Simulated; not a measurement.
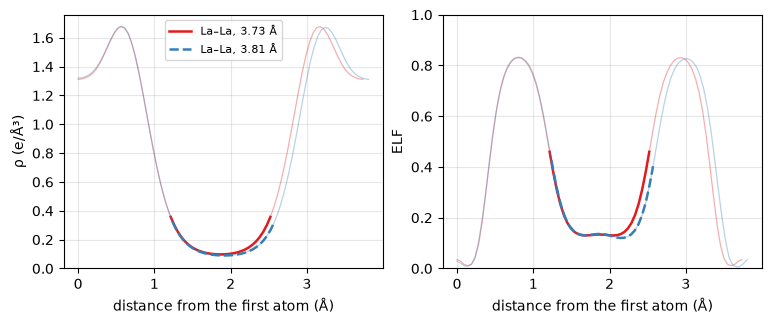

*La. Valence electron density and ELF along straight lines between neighbouring atoms. Thin, pale parts lie inside the atomic spheres.*

Space group P6₃/mmc; a generated structure, not necessarily the stable one; built by placing these elements on a known structure type; computed pressure about −2 GPa in this cell.

The calculation used DFT PBEsol, scalar-relativistic, plane waves, PAW.

Core electrons are frozen (PAW), and the valence fields are smoothed inside the atomic spheres.

Compare the contacts.

Answer. La–La (3.73 Å): the density is about 0.1 e/Å³ at the midpoint; the ELF is about 0.15 at the midpoint: no shared electron pair shows on this line.
La–La (3.81 Å): the density is about 0.09 e/Å³ at the midpoint; the ELF is about 0.15 at the midpoint; no shared electron pair shows on this line.

The PBEsol single point behind this (4 atoms in its input) took 5.8 s of wall time on 4 threads of Intel Xeon at 2.7 GHz, with a peak memory of 0.61 GiB. The host was shared with other jobs. The program was a development build.
